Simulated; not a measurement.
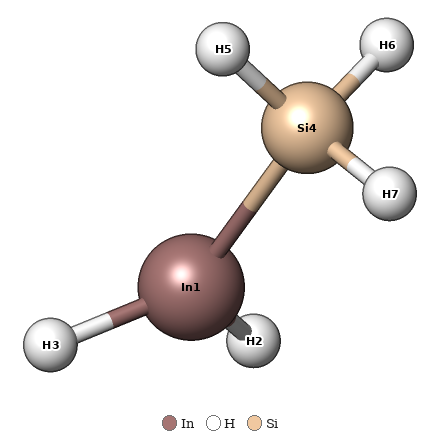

The system is H₅InSi with the probe HF; the picture shows it without the atoms that are moved over the map. The probe is moved over a plane parallel to the molecule's main plane, 3.51 Å above it. Coordinates scanned: (1) x of the probe's H atom; (2) y of the probe's H atom. Nothing is relaxed (molecule and probe rigid, the probe upright with H nearest the plane). Grid: 15 × 13 points. Energies: kJ/mol, counted from the lowest grid point. All numbers below come from RKS PBE-D4/def2-SVPD.

Range: x of the probe's H atom from −3.57 to 3.57 Å; y of the probe's H atom from −3.06 to 3.06 Å.

### What will the energy surface look like?

The lowest grid point is at x of the probe's H atom = 1.53 Å, y of the probe's H atom = 0.00 Å. The bottom of the well lies between grid points, at about x of the probe's H atom = 1.77 Å, y of the probe's H atom = 0.00 Å, about 0.24 kJ/mol lower on the interpolated surface. The highest grid point, x of the probe's H atom = −1.53 Å, y of the probe's H atom = 0.00 Å, lies 14.7 kJ/mol above the lowest. Fitted over the points near the minimum, the curvatures are about 0.082 and 0.095 eV/Å² along the soft and the stiff direction.

```csv
"y of the probe's H atom ↓, x of the probe's H atom →",−3.57,−3.06,−2.55,−2.04,−1.53,−1.02,−0.51,0.00,0.51,1.02,1.53,2.04,2.55,3.06,3.57
3.06,7.6,7.6,7.7,7.9,8.2,8.5,8.6,8.5,8.4,8.1,8.0,7.9,7.9,8.1,8.2
2.55,7.6,7.6,7.8,8.1,8.5,8.8,8.8,8.5,8.1,7.6,7.3,7.2,7.3,7.5,7.8
2.04,7.7,7.9,8.3,8.9,9.4,9.5,9.2,8.5,7.6,6.8,6.3,6.1,6.3,6.8,7.3
1.53,8.2,8.6,9.4,10.2,10.8,10.7,9.8,8.5,6.9,5.6,4.8,4.6,5.1,5.8,6.7
1.02,8.8,9.6,10.8,12.0,12.5,12.1,10.6,8.4,6.1,4.1,3.0,2.9,3.7,4.8,6.0
0.51,9.4,10.6,12.1,13.5,14.1,13.3,11.1,8.2,5.2,2.6,1.0,1.0,2.3,4.0,5.5
0.00,9.6,11.0,12.6,14.2,14.7,13.7,11.3,8.1,4.8,1.9,0.0,0.0,1.7,3.7,5.3
−0.51,9.4,10.6,12.1,13.5,14.1,13.3,11.1,8.2,5.2,2.6,0.9,0.9,2.3,4.0,5.5
−1.02,8.8,9.6,10.8,12.0,12.5,12.1,10.5,8.3,6.0,4.1,2.9,2.8,3.6,4.8,6.0
−1.53,8.2,8.6,9.4,10.2,10.8,10.7,9.8,8.4,6.9,5.6,4.7,4.6,5.0,5.8,6.7
−2.04,7.7,7.9,8.3,8.9,9.4,9.5,9.2,8.5,7.6,6.8,6.2,6.1,6.3,6.7,7.3
−2.55,7.6,7.6,7.8,8.1,8.5,8.8,8.8,8.5,8.1,7.6,7.3,7.2,7.2,7.5,7.8
−3.06,7.6,7.6,7.7,7.9,8.2,8.5,8.6,8.5,8.3,8.1,8.0,7.9,7.9,8.1,8.2
```

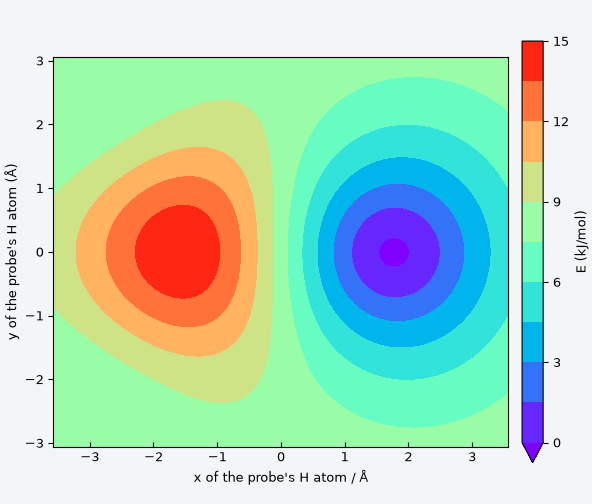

Drawn: filled contours. Between grid points the surface is interpolated.

Each point was launched as `dft run input.yaml --threads 1 --pin off --max-ram 2560MiB --backend cpu --events-out ev --progress --plain --runs-dir out`. The whole map (195 points run) took 15 min on 1 thread of Arm Neoverse V1, with other jobs on the host.
